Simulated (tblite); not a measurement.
**C2H7N: frequency calculation**

- system: C2H7N (ethanamine)
- method: GFN2-xTB harmonic vibrations, gas phase (tblite 0.8.0)

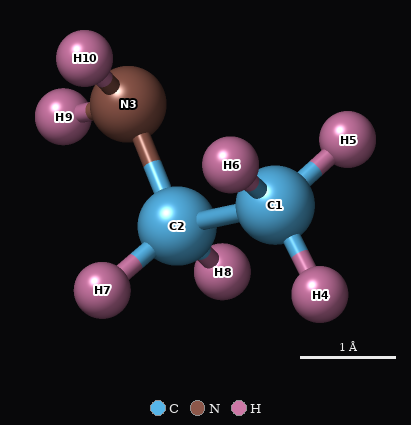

Figure 1. The input geometry (ball-and-stick view, seen at a tilt; atoms are numbered from 1 in the order of the input). Bond lengths as drawn: C–C 1.52 Å, C–H 1.09 to 1.10 Å, C–N 1.45 Å and H–N 1.01 Å.

The input
```
{"job": {"kind": "ir", "xc": "GFN2-xTB", "basis": "xTB"}, "charge": 0, "multiplicity": 1}
C      1.052263     0.471612     0.006699
C     -0.080384    -0.531041    -0.169746
N     -1.361548     0.151633    -0.075660
H      2.012610    -0.006201    -0.167413
H      0.927887     1.289461    -0.697300
H      1.045292     0.880313     1.015083
H      0.033918    -1.343170     0.570038
H     -0.023496    -0.976861    -1.166818
H     -2.125510    -0.503273    -0.200175
H     -1.463267     0.576836     0.840237
```

The first line tells a small driver script what to run in tblite; the rest is the geometry in Å.

Launched with:
```bash
OMP_NUM_THREADS=1 python <driver script> task.json out
```

Output
```
mode    cm-1     km/mol
  1     214.1      6.02
  2     274.3     46.03
  3     392.4      4.90
  4     830.4     17.53
  5     914.4     89.54
  6     954.2     26.05
  7     993.6      0.85
  8    1135.5     11.31
  9    1148.3     60.98
 10    1226.1      6.38
 11    1279.1      8.54
 12    1361.2     13.38
 13    1407.3      9.25
 14    1489.8      1.70
 15    1494.0      2.56
 16    1500.4      2.20
 17    1566.6     27.70
 18    2808.7    125.44
 19    2960.7     41.89
 20    3029.2     48.05
 21    3043.9     34.72
 22    3054.3     26.76
 23    3386.8     12.55
 24    3420.3     13.49
ZPE 238.569  H(298)-E 252.729  G(298)-E 171.435 kJ/mol  S 272.66 J/(mol K)
```

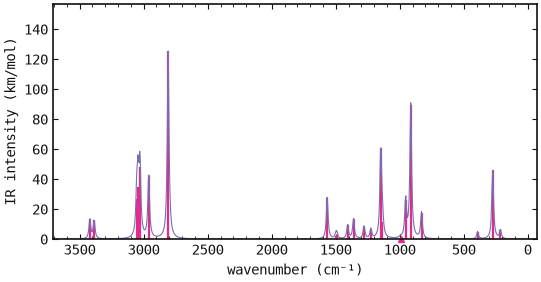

Figure 2. Harmonic infrared spectrum, unscaled: sticks (degenerate modes added up, dark ones marked on the axis) with a Lorentzian envelope of 16 cm⁻¹ full width, scaled to the tallest stick. 24 modes from 214 to 3420 cm⁻¹, none imaginary. The strongest line is at 2809 cm⁻¹ (125 km/mol).

Summary

```json
{"quantity": "outcome", "value": "converged"}
{"quantity": "total energy", "value": "−292.6052 eV"}
{"quantity": "zero-point energy", "value": "57.0190 kcal/mol"}
{"quantity": "hardware", "value": "1 CPU thread, shared host"}
{"quantity": "peak memory", "value": "0.19 GiB"}
```

Time and hardware: the GFN2-xTB harmonic vibrations run behind this (10 atoms in its input) needed 0.09 s (wall time) on one thread of AMD EPYC 9R45. The machine was shared with other jobs, which can slow a run.
